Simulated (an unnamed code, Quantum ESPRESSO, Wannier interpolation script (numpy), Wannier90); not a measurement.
# free-standing square Nb monolayer, spacing 3.069 A: intrinsic spin Hall effect, part 2 of 2

Wanted: a Wannier model of free-standing square Nb monolayer, spacing 3.069 A with spin–orbit coupling and its spin Hall conductivity.

Quantum ESPRESSO and Wannier90; PBE, plane waves, spinors with spin–orbit coupling; Wannier interpolation.

So far. Step 2 (The state with spin–orbit coupling): The moments are lost.

**7. Check of the interpolation**

Level of this step: PBE plane-wave DFT on spinors with spin-orbit coupling, PseudoDojo norm-conserving fully relativistic potentials; Wannier interpolation (Wannier90).

Before any sum the model is held against the path.

Input file w.win:

```
(the same file with)
geninterp = true
```

The run is started by

```sh
$ OMP_NUM_THREADS=1 postw90.x w > geninterp.out
```

The log of the run:

```text
[excerpt: banners, tables of k-points and intermediate centres left out]
                                    SYSTEM
                                    ------
                              Lattice Vectors (Ang)
                    a_1     3.069000   0.000000   0.000000
                    a_2     0.000000   3.069000   0.000000
                    a_3     0.000000   0.000000  14.000000
                   Unit Cell Volume:     131.86265  (Ang^3)
                        Reciprocal-Space Vectors (Ang^-1)
                    b_1     2.047307   0.000000   0.000000
                    b_2     0.000000   2.047307   0.000000
                    b_3     0.000000   0.000000   0.448799
 *----------------------------------------------------------------------------*
 |   Site       Fractional Coordinate          Cartesian Coordinate (Ang)     |
 +----------------------------------------------------------------------------+
 | nb   1   0.00000   0.00000   0.50000   |    0.00000   0.00000   7.00000    |
 *----------------------------------------------------------------------------*
 *-------------------------------- POSTW90 -----------------------------------*
 |  Number of Wannier Functions               :                18             |
 |  Number of electrons per state             :                 1             |
 |  Scissor shift applied to conduction bands :             0.000             |
 |  Number of valence bands                   :       not defined             |
 |  Fermi energy (eV)                         :             0.000             |
 |  Output verbosity (1=low, 5=high)          :                 1             |
 |  Timing Level (1=low, 5=high)              :                 1             |
 |  Optimisation (0=memory, 3=speed)          :                 3             |
[... cut ...]
 *----------------------------------------------------------------------------*
 *----------------------------------------------------------------------------*
 *------------------------Generic Band Interpolation--------------------------*
 |  Compute Properties at given k-points      :                 T             |
 |  Calculate band gradients                  :                 F             |
 |  Write data into a single file             :                 T             |
 *----------------------------------------------------------------------------*
 *---------------------------------- K-MESH ----------------------------------*
 +----------------------------------------------------------------------------+
 |                    Distance to Nearest-Neighbour Shells                    |
 |                    ------------------------------------                    |
 |          Shell             Distance (Ang^-1)          Multiplicity         |
 |          -----             -----------------          ------------         |
 +----------------------------------------------------------------------------+
 | The b-vectors are chosen automatically                                     |
 | The following shells are used:                       1,  2                 |
 +----------------------------------------------------------------------------+
 |                        Shell   # Nearest-Neighbours                        |
 |                        -----   --------------------                        |
 |                          1               4                                 |
 |                          2               2                                 |
 +----------------------------------------------------------------------------+
 | Completeness relation is fully satisfied [Eq. (B1), PRB 56, 12847 (1997)]  |
 +----------------------------------------------------------------------------+
 |                  b_k Vectors (Ang^-1) and Weights (Ang^2)                  |
 |                  ----------------------------------------                  |
 |            No.         b_k(x)      b_k(y)      b_k(z)        w_b           |
 |            ---        --------------------------------     --------        |
 +----------------------------------------------------------------------------+
 |                           b_k Directions (Ang^-1)                          |
 |                           -----------------------                          |
 |            No.           x           y           z                         |
 |            ---        --------------------------------                     |
 +----------------------------------------------------------------------------+
 Reading restart information from file w.chk :
 written on   at 22:50:01 ... done
 *---------------------------------------------------------------------------*
 |                      Generic Band Interpolation routines                  |
 *---------------------------------------------------------------------------*
 |                                All done.                                  |
 *---------------------------------------------------------------------------*
 All done: postw90 exiting
```

Wannier model against the run's bands. The electronic bands at the labelled points (eV, zero at the Fermi level; # counts the bands kept):

| point | #3 | #4 | #5 | #6 | #7 | #8 | #9 | #10 |
| --- | --- | --- | --- | --- | --- | --- | --- | --- |
| Γ | -1.52 | -1.52 | -0.41 | -0.40 | 0.89 | 0.89 | 1.90 | 1.90 |
| X | -1.00 | -1.00 | 0.68 | 0.68 | 1.46 | 1.46 | 1.46 | 1.46 |
| M | -0.26 | -0.26 | -0.20 | -0.20 | 1.41 | 1.41 | 4.42 | 4.42 |
| Γ | -1.52 | -1.52 | -0.41 | -0.40 | 0.89 | 0.89 | 1.90 | 1.90 |

The same for DFT:

| point | #3 | #4 | #5 | #6 | #7 | #8 | #9 | #10 |
| --- | --- | --- | --- | --- | --- | --- | --- | --- |
| Γ | -1.52 | -1.52 | -0.41 | -0.40 | 0.89 | 0.89 | 1.90 | 1.90 |
| X | -1.05 | -1.04 | 0.69 | 0.69 | 1.44 | 1.44 | 1.45 | 1.45 |
| M | -0.26 | -0.26 | -0.19 | -0.19 | 1.41 | 1.41 | 4.42 | 4.42 |
| Γ | -1.52 | -1.52 | -0.41 | -0.40 | 0.89 | 0.89 | 1.90 | 1.90 |

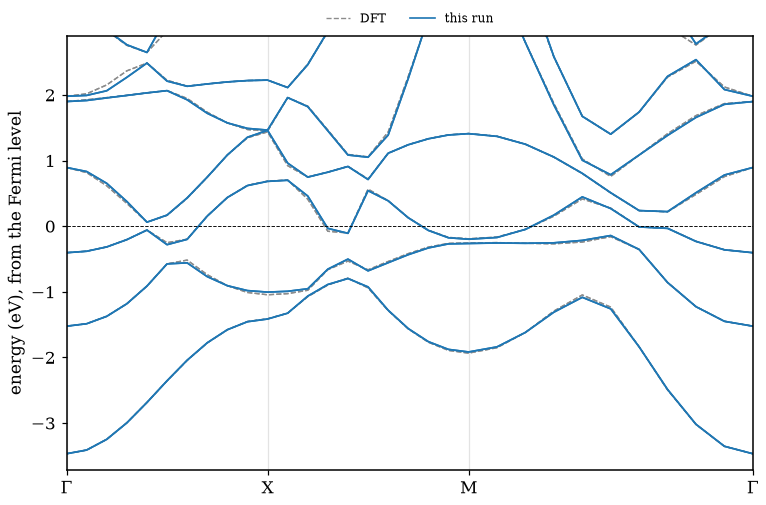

Electronic bands along the path; dashed: DFT.

Numbers from this step:

```
miss along the path near the Fermi energy, r.m.s.  : 0.0164 eV
miss along the path near the Fermi energy, largest : 0.0483 eV
```

**8. Sums over the zone**

Now the model is summed over the zone. Several meshes show the convergence; the finer ones use the symmetry of the state to skip equivalent points.

A script takes Wannier90's subspace and gauge as they are, with no iterations of its own, and reads the exact spin matrices. Pairs of states closer than 0.02 eV are damped in the spin and orbital sums (the key broadening serves the optics alone). Meshes are rounded to multiples of the Wannier mesh, and the results are averaged over the point group, which imposes its zeros and equalities. The key l_leaves_out drops the listed p shells from the orbital operator. The cell holds 14.0 Å along the normal, vacuum included. Logs give S/cm of that cell; tables and results give the sheet's conductance, and components with a current or field along the normal have no meaning. The axis is that of the majority spin, which the programs print as a positive magnetization.

Input file berry.in:

```
seed = w
model = wannier90
reduce_mesh = true
fermi_energy = -1.06810
temperature = 300
threads = 2
electrons = 5
meshes = 55 55 1  115 115 1  170 170 1
outer_window = -4.74 23.96
frozen_window = -4.74 1.93
l_leaves_out = 2  # p shells of the metals
broadening = 0.1
```

The run is started by

```sh
$ python berry.py berry.in
```

The log of the run:

```text
Wannier interpolation of Berry-phase quantities

 bands 81, functions 18, k-points 25 (5 5 1), neighbours 6
 states in the outer window: 76 to 80; frozen: 10 to 14
 subspace: Omega_I = 23.9287 A^2 [...]; least singular value of the projections 9.20e-02; [...]; share on the trial orbitals 0.9644
 total spread 38.7190 A^2
   n      centre (A)                     spread (A^2)
   1    0.0000    0.0000    7.0000     2.7652
   2    0.0000    0.0000    7.0000     2.7653
   3    0.0000    0.0000    7.0000     3.6921
   4    0.0000    0.0000    7.0000     3.6922
   5    0.0000    0.0000    7.0000     3.1467
   6    0.0000    0.0000    7.0000     3.1467
[...]
sums are averaged over 32 operations of the point group (16 with time reversal)
 Fermi level of the model for 5 electrons at 300 K: -1.0181 eV (+50 meV from the typed one)
 model ready after 1 s

 anomalous Hall conductivity at the Fermi level (S/cm)
   mesh            T = 0: yz          zx          xy    |  T: yz          zx          xy       seconds   points summed
   55   55    1          0.0         0.0         0.0  |         0.0         0.0         0.0       0.8      3025
  115  115    1          0.0         0.0         0.0  |         0.0         0.0         0.0       0.5      1950
  170  170    1          0.0         0.0         0.0  |         0.0         0.0         0.0       1.0      4275
 mesh 55 55 1: spin Hall z:xy x:yz y:zx       9.7       0.3       0.7; orbital    1145.9    -576.7     140.4; Nernst   0.000   0.000   0.000
 mesh 115 115 1: spin Hall z:xy x:yz y:zx      10.6       0.3       0.6; orbital    1146.1    -576.6     140.2; Nernst   0.000   0.000   0.000
 mesh 170 170 1: spin Hall z:xy x:yz y:zx      10.7       0.3       0.7; orbital    1145.7    -576.6     140.3; Nernst   0.000   0.000   0.000
 largest part removed by the averaging on the shifted mesh 55 55 1 (noise of model and mesh): ahc 0, shc 2, ohc 1

 at the Fermi level, T = 300 K: states below 5.000, density of states 3.132 /eV a cell
[...]
plasma energies xx yy zz (eV):    3.526    3.526    0.000
[...]
spin Hall conductivity ((hbar/e) S/cm); rows current, columns field
   x         0.0        0.0        0.0
             0.0        0.0        0.3
             0.0       -0.7        0.0
   y         0.0        0.0       -0.3
             0.0        0.0        0.0
             0.7        0.0        0.0
   z         0.0       10.7        0.0
           -10.7        0.0        0.0
             0.0        0.0        0.0
 orbital (atom-centred) Hall conductivity ((hbar/e) S/cm); rows current, columns field
   x         0.0        0.0        0.0
             0.0        0.0     -576.6
             0.0     -140.3        0.0
   y         0.0        0.0      576.6
             0.0        0.0        0.0
           140.3        0.0        0.0
   z         0.0     1145.7        0.0
         -1145.7        0.0        0.0
             0.0        0.0        0.0
[...]
done after 3 s
```

Elapsed: 3.4 s, on 2 threads; peak memory 0.13 GiB.

Counting electrons on the dense mesh moves the Fermi energy by +50 meV from the typed one; the mesh and smearing of the self-consistent run and the miss of the model all enter. All sums of the script use the moved value.

The model follows the run's bands within 1.5 eV of the Fermi energy to 16 meV r.m.s. and 48 meV at worst, inside the 50 and 400 meV that were set as limits.

On the meshes from coarse to fine the spin Hall component z:xy at 300 K reads 0.035, 0.038 and 0.039 (hbar/e) e²/h. The value is small.

T = 300 K, mesh [170, 170, 1]. The spin Hall conductivity, z:xy by shift of the Fermi energy, zero at the neutral filling:

| shift of the Fermi energy (eV) | spin Hall conductivity, z:xy ((hbar/e) e²/h) |
| --- | --- |
| -1.4 | -0.00700 |
| -1.2 | -0.0230 |
| -1.0 | -0.104 |
| -0.8 | -0.137 |
| -0.6 | -0.220 |
| -0.4 | -1.45 |
| -0.2 | -1.04 |
| 0.0 | 0.0390 |
| 0.2 | -0.119 |
| 0.4 | -0.037 |
| 0.6 | 0.195 |
| 0.8 | 0.044 |
| 1.0 | 0.009 |
| 1.2 | -0.00600 |
| 1.4 | 0.267 |

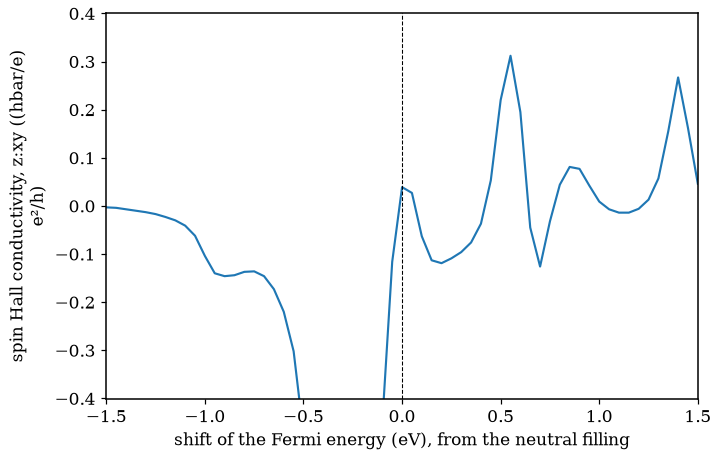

Spin Hall conductivity, z:xy, plotted against shift of the Fermi energy.

**9. Spin Hall conductivity by postw90**

postw90 gives one component by its own formula, as a check of size and sign.

Input file w.win:

```
(the same file with)
berry = true
berry_task = shc
shc_method = qiao
berry_kmesh = 50 50 1
shc_alpha = 1
shc_beta = 2
shc_gamma = 3
kubo_adpt_smr = false
kubo_smr_fixed_en_width = 0.1
fermi_energy_min = -2.0681
fermi_energy_max = -0.0681
fermi_energy_step = 0.1
```

The run is started by

```sh
$ OMP_NUM_THREADS=1 mpirun -n 2 postw90.x w > shc.out
```

The log of the run:

```text
[excerpt: banners, tables of k-points and intermediate centres left out]
                                    SYSTEM
                                    ------
                              Lattice Vectors (Ang)
                    a_1     3.069000   0.000000   0.000000
                    a_2     0.000000   3.069000   0.000000
                    a_3     0.000000   0.000000  14.000000
                   Unit Cell Volume:     131.86265  (Ang^3)
                        Reciprocal-Space Vectors (Ang^-1)
                    b_1     2.047307   0.000000   0.000000
                    b_2     0.000000   2.047307   0.000000
                    b_3     0.000000   0.000000   0.448799
 *----------------------------------------------------------------------------*
 |   Site       Fractional Coordinate          Cartesian Coordinate (Ang)     |
 +----------------------------------------------------------------------------+
 | nb   1   0.00000   0.00000   0.50000   |    0.00000   0.00000   7.00000    |
 *----------------------------------------------------------------------------*
 *-------------------------------- POSTW90 -----------------------------------*
 |  Number of Wannier Functions               :                18             |
 |  Number of electrons per state             :                 1             |
 |  Scissor shift applied to conduction bands :             0.000             |
 |  Number of valence bands                   :       not defined             |
 |  Fermi energy     :      21 steps from   -2.068 to   -0.068 eV             |
 |  Output verbosity (1=low, 5=high)          :                 1             |
 |  Timing Level (1=low, 5=high)              :                 1             |
 |  Optimisation (0=memory, 3=speed)          :                 3             |
[... cut ...]
 | Completeness relation is fully satisfied [Eq. (B1), PRB 56, 12847 (1997)]  |
 +----------------------------------------------------------------------------+
 |                  b_k Vectors (Ang^-1) and Weights (Ang^2)                  |
 |                  ----------------------------------------                  |
 |            No.         b_k(x)      b_k(y)      b_k(z)        w_b           |
 |            ---        --------------------------------     --------        |
 +----------------------------------------------------------------------------+
 |                           b_k Directions (Ang^-1)                          |
 |                           -----------------------                          |
 |            No.           x           y           z                         |
 |            ---        --------------------------------                     |
 +----------------------------------------------------------------------------+
 Reading restart information from file w.chk :
 written on   at 22:50:01 ... done
 Reading overlaps from w.mmn in get_AA_R
 Computed and read Wannier centres different. This can happen for guiding_centres=T
 Reading spin matrices from w.spn in get_SS_R : Created
 Reading spin matrices from w.spn in get_SHC_R : Created
 Reading overlaps from w.mmn in get_SHC_R
 Properties calculated in module  b e r r y
   * Spin Hall Conductivity
     Qiao's SHC (Phys.Rev.B 98.214402)
     Fermi energy scan
 Calculation started
 Interpolation grid: 50 50 1
 Using fixed smearing
       fixed smearing width    0.100 eV
 Output data files related to Spin Hall conductivity:
   * w-shc-fermiscan.dat
 All done: postw90 exiting
```

T = 0 K, mesh [50, 50, 1]. The spin Hall conductivity, z:xy by shift of the Fermi energy, zero at the Fermi energy typed for the model:

| shift of the Fermi energy (eV) | spin Hall conductivity, z:xy ((hbar/e) e²/h) |
| --- | --- |
| -1.000 | -0.044 |
| -0.900 | -0.062 |
| -0.800 | -0.084 |
| -0.700 | -0.118 |
| -0.600 | -0.154 |
| -0.500 | -0.306 |
| -0.400 | -0.604 |
| -0.300 | -0.701 |
| -0.200 | -0.896 |
| -0.100 | -0.556 |
| 0.000 | -0.13 |
| 0.100 | -0.057 |
| 0.200 | -0.117 |
| 0.300 | -0.094 |
| 0.400 | -0.078 |
| 0.500 | -0.033 |
| 0.600 | 0.114 |
| 0.700 | 0.127 |
| 0.800 | -0.005 |
| 0.900 | 0.08 |
| 1.000 | 0.036 |

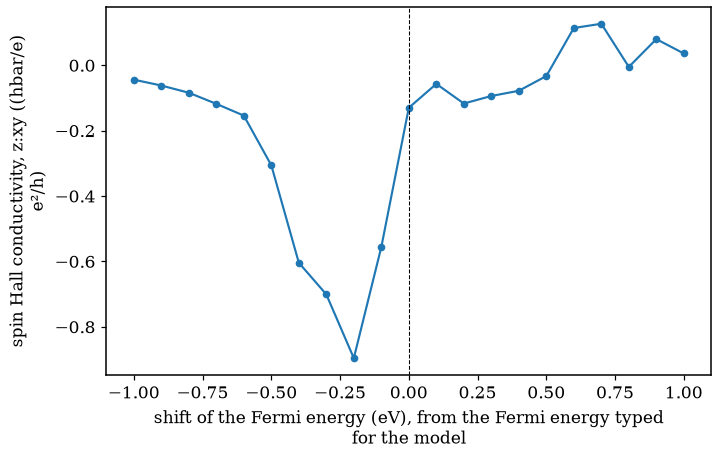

Spin Hall conductivity, z:xy, plotted against shift of the Fermi energy.

The scan is centred on the Fermi energy typed for the model. At zero temperature and on this coarse mesh it is a rough check: at zero shift it gives -0.130 against 0.039 from the script's dense sum, whose Fermi energy is moved by +50 meV, the other sign, so this small value isn't confirmed.

**10. Outcome**

| Item | Value |
| --- | --- |
| state | non-magnetic |
| spin Hall conductivity z:xy (spin:current,field) at 300 K | 0.039 (hbar/e) e²/h |
| Wannier functions | 18, miss along the path 16 meV r.m.s. near the Fermi energy |

The spin Hall conductivity z:xy is 0.039 (hbar/e) e²/h. Within ±1.0 eV this spin Hall component is largest in size, about -1.6, with the Fermi energy shifted by -0.35 eV, and it changes sign in that range; away from zero shift the mesh wasn't checked. Only the intrinsic part is computed; wherever there are carriers, scattering adds side-jump and skew parts of either sign. The typed moments were lost or fell under 0.15 μB, so the values are those of a state taken as non-magnetic. The atoms were not relaxed.

[Logs and program files are shortened in this print: banners, set-up blocks, solver, clock and traceback lines can be left out without a mark of their own.]

[Logs are printed without paths, hosts, clocks, repeated set-up lines and the standing remarks that a program may print on its own settings, such as how far it seeks lower states.]

[Hosts, paths, dates, database ids (printed as entryN), source tags and the programs' standing remarks are cut or masked in the printed files.]

[Where a cell is said to come from a database of computed structures, the database is the Materials Project.]

[Lattice constants of own cells that a recipe calls measured were typed without a cited source.]

[This study's Quantum ESPRESSO runs used version 7.5.]
